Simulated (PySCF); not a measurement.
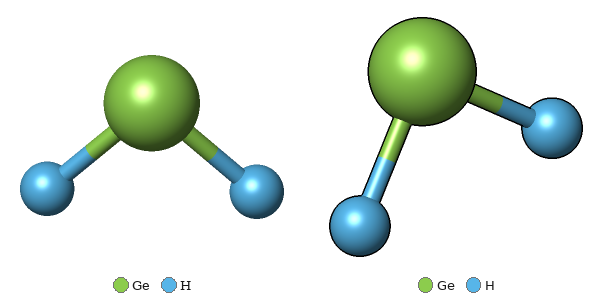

The same structure drawn twice, from different directions.

The species has charge −1 and is a spin doublet. The computed structure is the end point of a PBE0/def2-TZVPD optimisation.

What does the picture show?

The species is GeH₂⁻. This geometry has C2v symmetry. It is an open-shell species. Coordination: 1 Ge bent.

More results for the same structure follow; atom numbers are the same in all pictures, views and colours differ.

Electronic properties

Method: UKS-based PBE0, Ge def2-TZVPD, H def2-TZVPD; non-relativistic; density fitting (PySCF 2.14.0).

> Give the harmonic zero-point energy at this level.

26.1 kJ/mol.

> Estimate the ⟨S²⟩ of the determinant.

0.756.

> Give the mean static polarisability at this level.

72.1 bohr³.

> What is the ideal-gas entropy at 298 K (rigid rotor, harmonic)?

227.0 J/(mol K).

Spin distribution

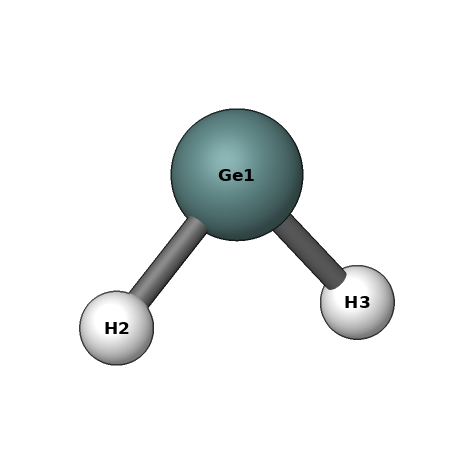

The questions are on Mulliken spin populations. Method: UKS-based PBE0, Ge def2-TZVPD, H def2-TZVPD; non-relativistic; density fitting (PySCF 2.14.0).

Give the Mulliken spin populations atom by atom.

```json
{"atom": "Ge1", "value (e)": "1.11"}
{"atom": "H2", "value (e)": "−0.05"}
{"atom": "H3", "value (e)": "−0.05"}
```

Vibrations

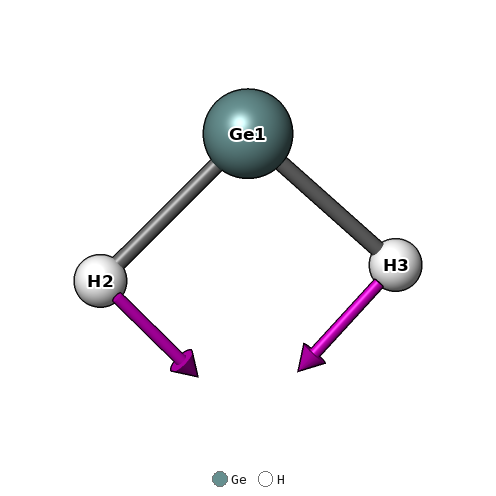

The arrows show one normal mode. Harmonic vibrations computed with UKS-based PBE0, Ge def2-TZVPD, H def2-TZVPD; non-relativistic; density fitting (PySCF 2.14.0) at a stationary point of the same level.

> What kind of motion is it?

Mostly H–Ge–H bending.

> At what wavenumber does it lie?

881 cm⁻¹, symmetry a1 in C2v, infrared intensity 87 km/mol; it is mode 1 of 3 counted from the lowest.

Mulliken values depend strongly on the basis set.

The PySCF run behind this (3 atoms in its input) took 18 s of wall time on 2 threads of Arm Neoverse V2. The host was shared with other jobs.
